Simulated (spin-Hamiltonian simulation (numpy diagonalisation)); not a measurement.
# χT and magnetisation of tetrahedral Co²⁺

Computed from a spin Hamiltonian for tetrahedral Co²⁺ in a powder, as isolated centres without exchange between them. Spin S = 3/2; g = 2.2438, 2.2305 and 2.2035 along x, y and z; D = −3800 MHz. χ is taken as moment over field at 0.5 T.

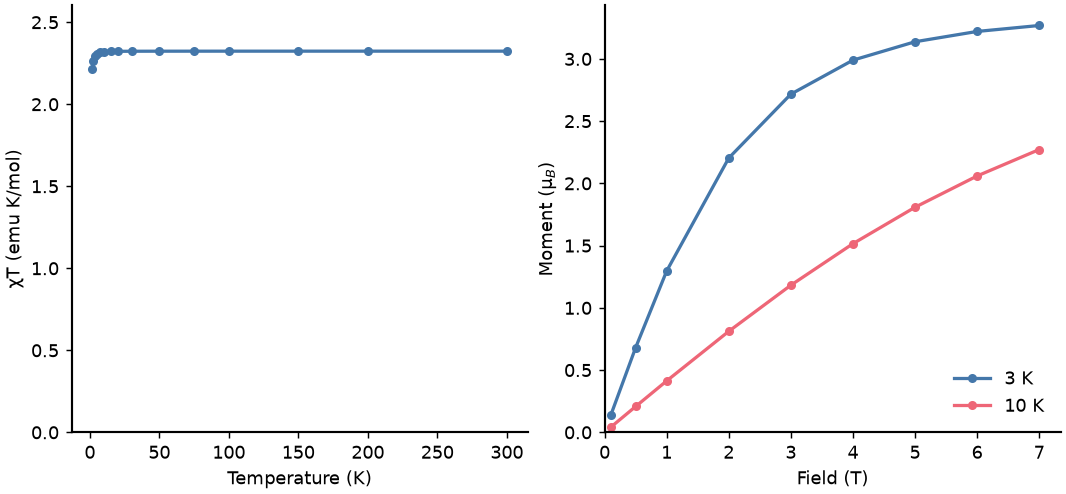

At 300 K χT is 2.324 emu K/mol, an effective moment of 4.31 μ_B. Free spins with S = 3/2 and these g values give the same: N_A μ_B² g² S(S + 1)/3k_B = 2.324. On cooling to 1.8 K it falls by 4.8 %. The field of 0.5 T used here begins to saturate the spins at such temperatures, which accounts for it. At 3 K and 7 T the moment is 3.27 μ_B, close to the saturation value g S = 3.34 μ_B.
